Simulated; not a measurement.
# C$_{2}$H$_{6}$FMoNO: what the fields show

Input

```
crystal:
  periodic: [false, false, false]
  atoms:
    - {symbol: C, position_ang: [-0.989591, -0.747585, 1.841809]}
    - {symbol: N, position_ang: [-0.150688, -0.012191, 0.965732]}
    - {symbol: Mo, position_ang: [0.086851, 1.035235, -0.375117]}
    - {symbol: C, position_ang: [1.126055, -0.181067, -1.741958]}
    - {symbol: O, position_ang: [-1.413655, 1.335674, -1.057754]}
    - {symbol: F, position_ang: [1.086338, 2.535548, 0.101945]}
    - {symbol: H, position_ang: [-0.689492, -1.800634, 1.834725]}
    - {symbol: H, position_ang: [-2.040942, -0.682441, 1.538971]}
    - {symbol: H, position_ang: [-0.887690, -0.377847, 2.866954]}
    - {symbol: H, position_ang: [1.284154, 0.387140, -2.663936]}
    - {symbol: H, position_ang: [0.575450, -1.093611, -1.974409]}
    - {symbol: H, position_ang: [2.090112, -0.453525, -1.303061]}
basis:
  gaussian: {orbitals: def2-TZVPP}
hamiltonian: {xc: pbe0, dispersion: d4}
output: {orbitals: {seedname: orbitals}}
```

Command:

```sh
dft run in.yaml --threads 4 --pin off --events-out ev --progress --plain --max-ram 11315MiB
```

Geometry: PBE0-D4/def2-TZVP; core potentials replace the inner electrons of Mo.

These are results of an electronic-structure code, RKS PBE0-D4/def2-TZVPP, not measurements.

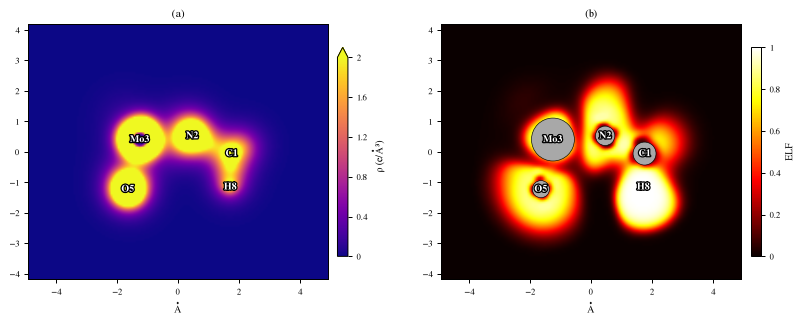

Figure 1. (a) electron density; (b) ELF on the plane of atoms N2, C1 and H8. Grey discs cover the atomic cores in the ELF map.

### Interpret the plot.

- The section cuts through C, N, Mo, O and H sites.
- C–N (1.42 Å): the density is about 2 e/Å³ at the midpoint; the ELF peaks at about 0.90 between the atoms: a covalent bond.
- Mo–O (1.68 Å): the density is about 2 e/Å³ at the midpoint; the ELF peaks at about 0.75 in the valence shell of O, 0.5 Å from its nucleus, and drops to about 0.40 between the two atoms.
- Mo–N (1.72 Å): ρ is about 1.8 e/Å³ halfway; the ELF peaks at about 0.75 in the valence shell of N, 0.6 Å from its nucleus, and drops to about 0.35 between the two atoms.
- C–H (1.10 Å): ρ is about 2 e/Å³ halfway; the ELF climbs to about 1 towards the hydrogen, as it does in any bond to H (an ordinary covalent bond to hydrogen).

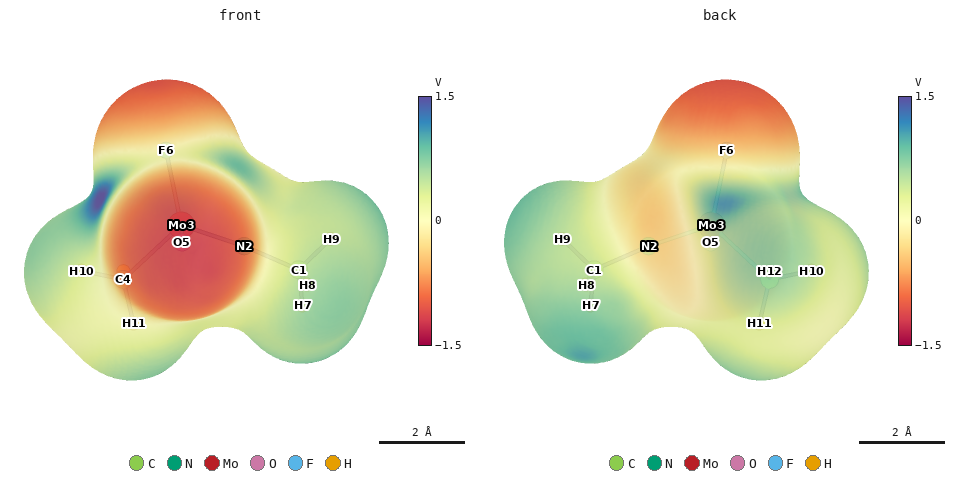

Figure 2. The electrostatic potential painted on the density surface at 0.001 e/bohr³, seen from the front and from behind; red is negative and blue positive.

### Describe the electrostatic potential map.

The most negative region (about −1.2 V) lies over O5, the most positive (about +1.3 V) over Mo3. O5 is a likely acceptor of a hydrogen bond.

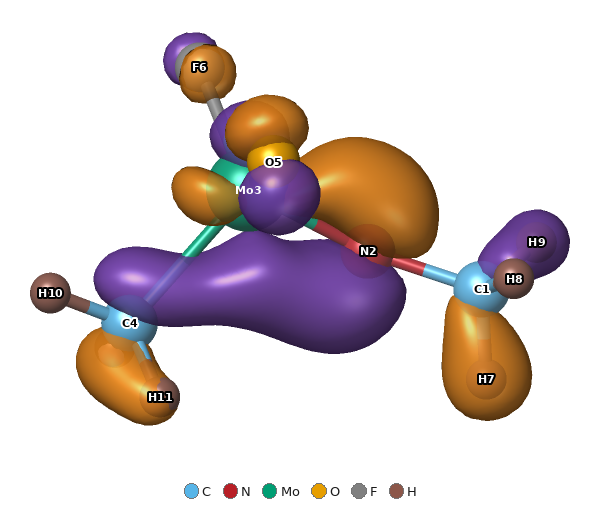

Figure 3. The HOMO−1 at ±0.15 Å⁻³ᐟ² (orange and purple are the two phases), seen across its widest extent.

### Where does this orbital lie, and at what energy?

Its weight (Hirshfeld) is mainly on N2 (about 35 %), Mo3 (about 20 %), C4 (about 10 %), O5 (about 10 %) and C1 (about 10 %). Its energy is −8.29 eV.

Cost: the PBE0-D4/def2-TZVPP single point behind this (12 atoms in its input) took 5.5 s on 4 threads of Arm Neoverse V2. The host was shared, so the time is rough. The program was a development build.
